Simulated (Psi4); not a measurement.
# C3HP (SMILES C#CC#P) at M06-2X/6-311++G(3df,3pd) (density fitting, sweep point 9)

What is the vertical ionisation energy of C3HP at M06-2X/6-311++G(3df,3pd) (density fitting, sweep point 9)? 

The results are computed with Psi4 1.11.

## 1. The system as given

C3HP: 5 atoms, total charge 0, spin state singlet. SMILES: `C#CC#P`. The shape is that of a GFN2-xTB optimisation.

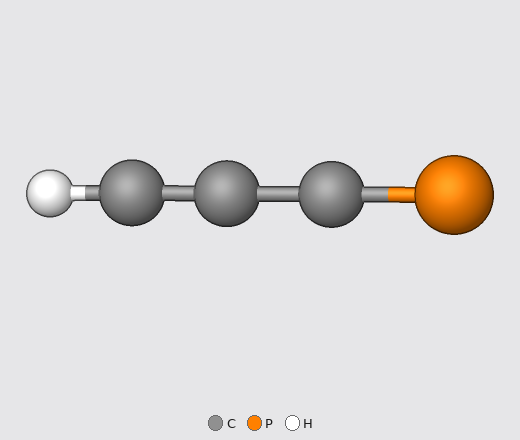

The structure, seen from a chosen angle (carbon grey, phosphorus orange, hydrogen white).

## 2. A single-point energy at M06-2X/6-311++G(3df,3pd) (density fitting, sweep point 9)

File input.inp:

```
memory 1.6 GB

molecule molecule1 {
  0 1
  C      0.33642794     2.07238705    -1.50318265
  C      0.04013778     0.23457170    -0.16899821
  C     -0.29251071    -1.79278317     1.31109199
  P     -0.67096616    -4.15970294     3.04259134
  H      0.58693004     3.64554626    -2.68148358
  units bohr
  symmetry c1
}

set globals {
  basis 6-311++G(3df,3pd)
  puream true
  scf_type df
  dft_radial_points 99
  dft_spherical_points 590
}

e_tot, wfn = energy("m06-2x", return_wfn=True)
```

Started as:

```sh
$ psi4 -n 1 input.inp input.out
```

input.out:

```text
[...]
  Running in c1 symmetry.
[...]
  Nuclear repulsion =  102.654797569829100
[...]
  Multiplicity = 1
[...]
  Nalpha       = 17
  Nbeta        = 17
[...]
    Number of basis functions: 182
[...]
   @DF-RKS iter   1:  -455.73983653240634   -4.67111e-01   4.71817e-03 ADIIS/DIIS
[...]
   @DF-RKS iter   9:  -456.13789344719731   -8.92417e-07   5.59626e-07 DIIS
[...]
    Orbital Energies [Eh]
    ---------------------
    Doubly Occupied:
       1A    -78.038950     2A    -10.590697     3A    -10.574050
       4A    -10.571510     5A     -6.865103     6A     -4.979648
       7A     -4.979647     8A     -4.978343     9A     -0.905517
      10A     -0.811896    11A     -0.695149    12A     -0.609654
      13A     -0.432187    14A     -0.426393    15A     -0.426392
      16A     -0.308924    17A     -0.308922
[...]
  @DF-RKS Final Energy:  -456.13789344719731
   => Energetics <=
    Nuclear Repulsion Energy =            102.6547975698290998
    One-Electron Energy =                -829.0995123874458841
    Two-Electron Energy =                 289.2807692556501138
    DFT Exchange-Correlation Energy =     -18.9739478852306007
    Empirical Dispersion Energy =           0.0000000000000000
    VV10 Nonlocal Energy =                  0.0000000000000000
    Total Energy =                       -456.1378934471973139
[...]
 Multipole Moments:
 ------------------------------------------------------------------------------------
     Multipole            Electronic (a.u.)      Nuclear  (a.u.)        Total (a.u.)
 ------------------------------------------------------------------------------------
 L = 1.  Multiply by 2.5417464519 to convert [e a0] to [Debye]
 Dipole X            :         -0.5886724            0.6204471            0.0317747
 Dipole Y            :         -3.6551110            3.8499056            0.1947946
 Dipole Z            :          2.6759666           -2.8234402           -0.1474736
 Magnitude           :                                                    0.2463798
[...]
```

It took 40 s on 1 thread of Intel Xeon Platinum 8375C at 2.90GHz (Ice Lake), shared host; peak memory 1.3 GiB.

## 3. The doublet cation, same level

File input.dat:

```
memory 1600 mb

molecule {
  1 2
  C      0.33642794     2.07238705    -1.50318265
  C      0.04013778     0.23457170    -0.16899821
  C     -0.29251071    -1.79278317     1.31109199
  P     -0.67096616    -4.15970294     3.04259134
  H      0.58693004     3.64554626    -2.68148358
  units au
  symmetry c1
}

set {
  basis 6-311++G(3df,3pd)
  reference uks
  puream true
  scf_type df
  dft_radial_points 99
  dft_spherical_points 590
  maxiter 150
}

energy("m06-2x")
print_variables()
```

Started as:

```sh
$ psi4 input.dat output.dat -n 1
```

output.dat:

```text
[...]
  Running in c1 symmetry.
[...]
  Nuclear repulsion =  102.654797569829100
[...]
  Multiplicity = 2
[...]
  Nalpha       = 17
  Nbeta        = 16
[...]
    Number of basis functions: 182
[...]
   @DF-UKS iter   1:  -455.55079127334056   -2.78065e-01   3.59083e-03 DIIS/ADIIS
[...]
   @DF-UKS iter  12:  -455.78410410107119   -1.71970e-07   5.87505e-07 DIIS
[...]
   @S^2 Observed:                7.788878973E-01
[...]
    Orbital Energies [Eh]
    ---------------------
    Alpha Occupied:
       1A    -78.315238     2A    -10.841232     3A    -10.836940
       4A    -10.816460     5A     -7.136897     6A     -5.256724
       7A     -5.249556     8A     -5.248914     9A     -1.154920
      10A     -1.071911    11A     -0.943650    12A     -0.844739
      13A     -0.676374    14A     -0.674426    15A     -0.664826
      16A     -0.568159    17A     -0.553801
    Alpha Virtual:
      18A     -0.292663    19A     -0.281158    20A     -0.137257
      21A     -0.111672    22A     -0.111446    23A     -0.105563
      24A     -0.104260    25A     -0.090160    26A     -0.087364
[...]
  @DF-UKS Final Energy:  -455.78410410107119
   => Energetics <=
    Nuclear Repulsion Energy =            102.6547975698290998
    One-Electron Energy =                -820.5189310321045468
    Two-Electron Energy =                 280.8983402131598268
    DFT Exchange-Correlation Energy =     -18.8183108519554878
    Empirical Dispersion Energy =           0.0000000000000000
    VV10 Nonlocal Energy =                  0.0000000000000000
    Total Energy =                       -455.7841041010711933
[...]
 Multipole Moments:
 ------------------------------------------------------------------------------------
     Multipole            Electronic (a.u.)      Nuclear  (a.u.)        Total (a.u.)
 ------------------------------------------------------------------------------------
 L = 1.  Multiply by 2.5417464519 to convert [e a0] to [Debye]
 Dipole X            :         -0.5383219            0.6204471            0.0821251
 Dipole Y            :         -3.3440338            3.8499056            0.5058718
 Dipole Z            :          2.4490484           -2.8234402           -0.3743918
 Magnitude           :                                                    0.6346810
[...]
```

Wall time 99 s (1 thread of Intel Xeon Platinum 8375C at 2.90GHz (Ice Lake), shared host); peak memory 1.3 GiB.

## 4. Results

At M06-2X/6-311++G(3df,3pd) (density fitting, sweep point 9):

```
                                          quantity          value
                        singlet C3HP: total energy  -456.13789 Eh
                       singlet C3HP: dipole moment         0.63 D
                         singlet C3HP: HOMO energy       -8.41 eV
                         singlet C3HP: LUMO energy       -1.51 eV
                       singlet C3HP: HOMO–LUMO gap        6.90 eV
                      doublet cation: total energy  -455.78410 Eh
doublet cation: HOMO energy (highest over α and β)      -14.68 eV
 doublet cation: LUMO energy (lowest over α and β)      -10.71 eV
                              doublet cation: ⟨S²⟩          0.779
vertical ionisation energy (to the doublet cation)       9.627 eV
```

In words: The vertical ionisation energy comes to 9.63 eV (222 kcal/mol). −ε(HOMO) before ionisation, 8.41 eV, is 1.22 eV below this ionisation energy.
